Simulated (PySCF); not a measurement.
**C$_{3}$H$_{5}$ClO$_{2}$Si$_{2}$: density, localisation and related maps**

Input file:

```
{"job": {"kind": "nmr", "xc": "PBE0", "basis": "pcSseg-1"}, "charge": 0, "multiplicity": 1}
C     -1.144038     1.678338    -0.744323
C     -0.741997     0.482634    -0.349416
Si    -1.503445    -1.059880     0.477269
O      0.039979    -1.699236     0.404593
Si     0.888551    -0.502634    -0.371297
Cl     1.570577    -1.146353    -2.129658
C      2.307755     0.089647     0.771023
O      3.280618     0.681500     0.385283
H     -2.167540     2.001774    -0.623260
H     -0.476700     2.390723    -1.206980
H     -1.870146    -0.935642     1.877197
H     -2.375199    -1.861989    -0.363037
H      2.187198    -0.118396     1.854879
```

Run with:

```sh
OMP_NUM_THREADS=1 python probes_run.py task.json out
```

Geometry: GFN2-xTB.

Computed with PySCF, PBE0/pcSseg-1, SCF density, gas phase, non-relativistic.

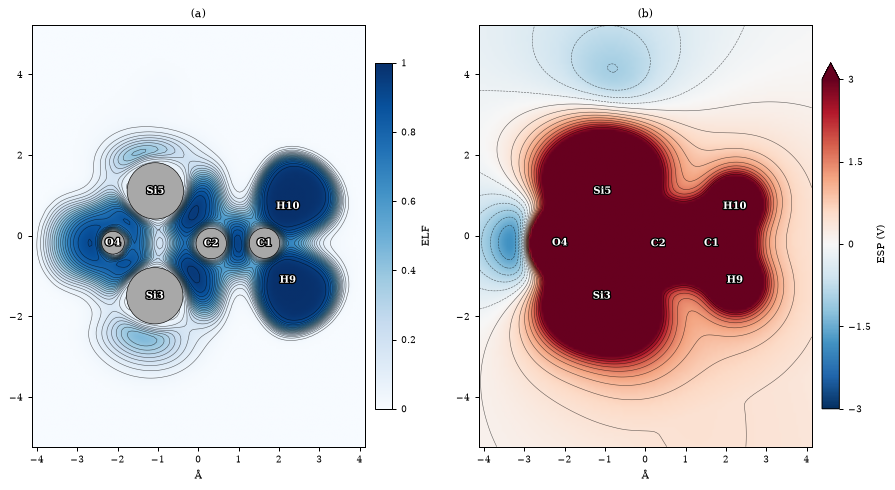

Figure 1. (a) electron localisation function; (b) electrostatic potential on the plane of atoms Si3, O4 and Si5. Grey discs cover the atomic cores in the ELF map.

What does the map show?

Answer. The section cuts through C, Si, O and H sites. C–C (1.32 Å): the ELF peaks at about 0.95 between the atoms; a short, multiple covalent bond. Si–O (1.66 Å): the ELF peaks at about 0.85 between the atoms (a polar covalent bond). C–Si (1.91 Å): the ELF peaks at about 0.95 between the atoms: a shared electron pair. C–H (1.08 Å): the ELF climbs to about 1 towards the hydrogen, as it does in any bond to H; a covalent bond by its length. The ELF also peaks beside O4, away from the bonds: lone-pair regions. In this plane, outside the dense part of the molecule, the potential is most negative (−1.8 V) near O4.

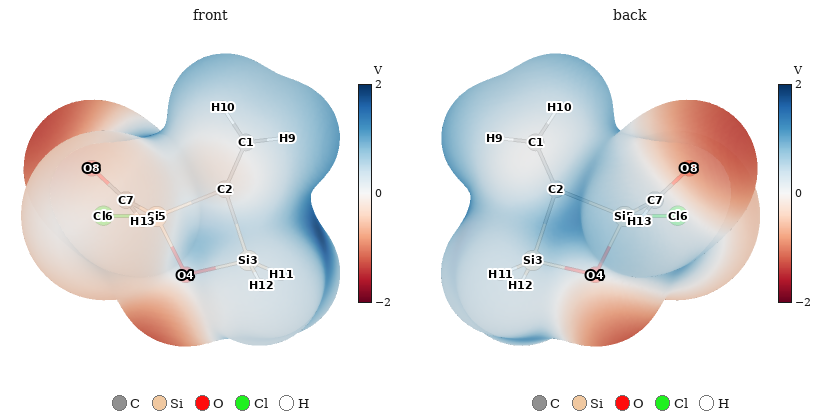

Figure 2. The electrostatic potential painted on the density surface at 0.001 e/bohr³, seen from the front and from behind; the colour scale runs from red (negative) to blue (positive).

Describe the electrostatic potential map.

Answer. The most negative region (about −1.3 V) lies over O8, the most positive (about +1.7 V) over Si3. O8 is a likely acceptor of a hydrogen bond.

What dipole moment does the calculation give?

Answer. Its dipole moment is 3.75 D.

The PBE0/pcSseg-1 NMR shielding run behind this (13 atoms in its input) needed 65 s (wall time) on one thread of Arm Neoverse N1, with a peak memory of 0.76 GiB. The host was shared, so the time is rough.
